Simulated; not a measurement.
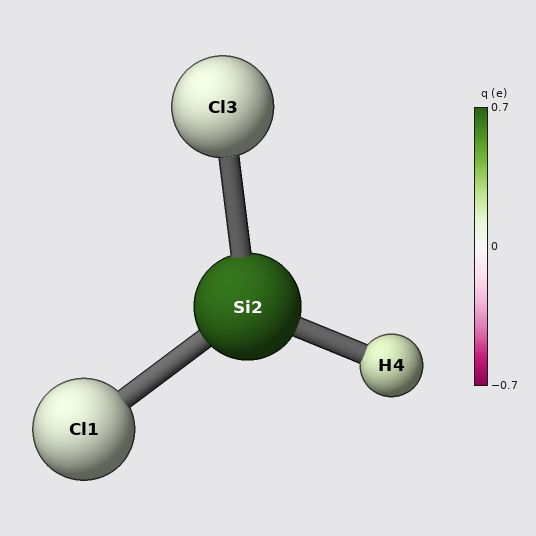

Atoms are coloured by their Mulliken charges. State: charge +1, singlet. Computed geometry: PBE0-D4/def2-TZVP optimisation. No frequency run is at hand to confirm it as a minimum. Method: RKS PBE0-D4/def2-TZVP.

Give the Mulliken charges atom by atom.

```tsv
atom	value (e)
Cl1	0.09
Si2	0.65
Cl3	0.09
H4	0.16
```

Mulliken values depend strongly on the basis set and can even reverse the polarity of a bond.

Timing: the PBE0-D4/def2-TZVP relaxation behind this (4 atoms in its input) took 11 s (wall time) on 2 threads of Arm Neoverse V1. The host was shared, so the time is rough. The program was a development build.
